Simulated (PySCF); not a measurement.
## Run report: Nb²⁴⁺, atomic calculation

- system: Nb²⁴⁺, configuration 1s2 2s2 2p6 3s2 3p5, multiplicity 2.
- method: unrestricted PBE, even-tempered 18s12p5d4f, spin-free X2C-1e, Gaussian nucleus (PySCF)

The input:
```python
from pyscf import gto, scf, dft, mp, cc
mol = gto.M(atom="Nb 0 0 0", charge=24, spin=1, symmetry="D2h",
            basis=gto.etbs([(0, 18, 2.7, 2.5), (1, 12, 3.5, 2.5), (2, 5, 18, 2.7), (3, 4, 27, 2.7)]),
            nucmod="G")
mf = dft.UKS(mol, xc="PBE").sfx2c1e()
mf.irrep_nelec = {'Ag': (3, 3), 'B1u': (2, 2), 'B2u': (2, 2), 'B3u': (2, 1)}
mf.kernel()
```

The script is an equivalent of what the driver set up; the driver started from orbitals of its own, so the log can be shorter than this script's would be, and it computed the properties (radii, ⟨L²⟩, response) afterwards. It held the occupations shell by shell, which the script's counts by irreducible representation don't always enforce.

Log (extracts):
```
damping factor = 0
level_shift factor = 0
DIIS = <class 'pyscf.scf.diis.CDIIS'>
diis_start_cycle = 1
diis_space = 10
diis_damp = 0
SCF conv_tol = 1e-09
SCF conv_tol_grad = None
number electrons alpha = 9  beta = 8
XC functionals = PBE
    J. P. Perdew, K. Burke, and M. Ernzerhof.,  Phys. Rev. Lett. 77, 3865 (1996)
    J. P. Perdew, K. Burke, and M. Ernzerhof.,  Phys. Rev. Lett. 78, 1396 (1997)
    J. P. Perdew, K. Burke, and M. Ernzerhof.,  Phys. Rev. Lett. 77, 3865 (1996)
    J. P. Perdew, K. Burke, and M. Ernzerhof.,  Phys. Rev. Lett. 78, 1396 (1997)
cycle= 1 E= -3449.43108138362  delta_E= -0.0144  |g|= 0.0239  |ddm|= 0.0528
cycle= 2 E= -3449.43109071014  delta_E= -9.33e-06  |g|= 0.00112  |ddm|= 0.00175
cycle= 3 E= -3449.43109073122  delta_E= -2.11e-08  |g|= 4.96e-05  |ddm|= 7.1e-05
cycle= 4 E= -3449.43109073128  delta_E= -6.14e-11  |g|= 5.21e-07  |ddm|= 4.25e-06
converged SCF energy = -3449.43109073128  <S^2> = 0.75028769  2S+1 = 2.0002877
```

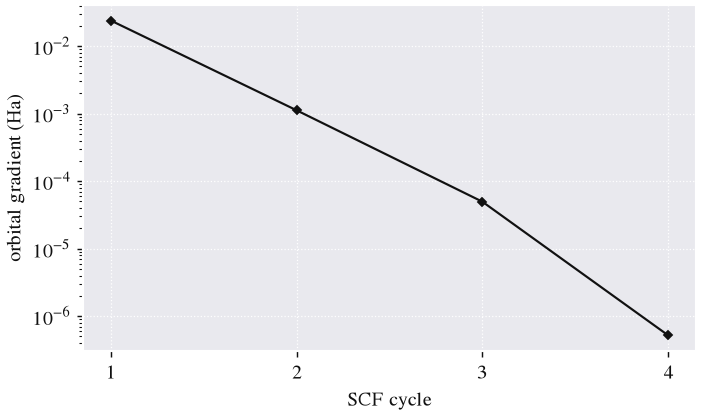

Figure 1. Convergence: orbital gradient against the SCF cycle. The residual falls at every step. It goes from 0.024 to 5.2×10⁻⁷ in 4 steps.

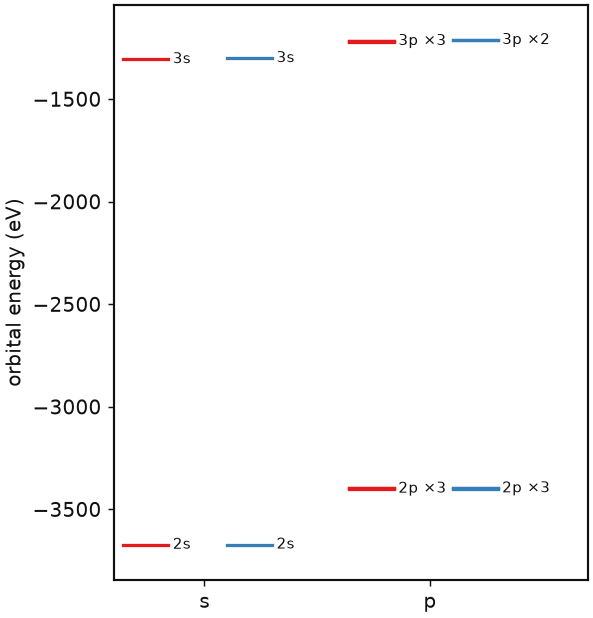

Figure 2. Orbital energies of the mean field, from the top down to −3672 eV, by angular momentum, α spin at the left of each column and β at the right; ×n counts the orbitals under one label. The highest filled orbital is 3p β at −1212 eV, the lowest empty one p β at −1211 eV.

Results in brief:

| quantity | value |
| --- | --- |
| outcome | converged |
| total energy | −3449.4311 hartree |
| ⟨S²⟩ | 0.750 |
| ⟨L²⟩ | 2.00 |
| SCF iterations | 4 |
| hardware | 1 CPU thread, shared host |
| CPU time | 0.67 s (integrals apart) |
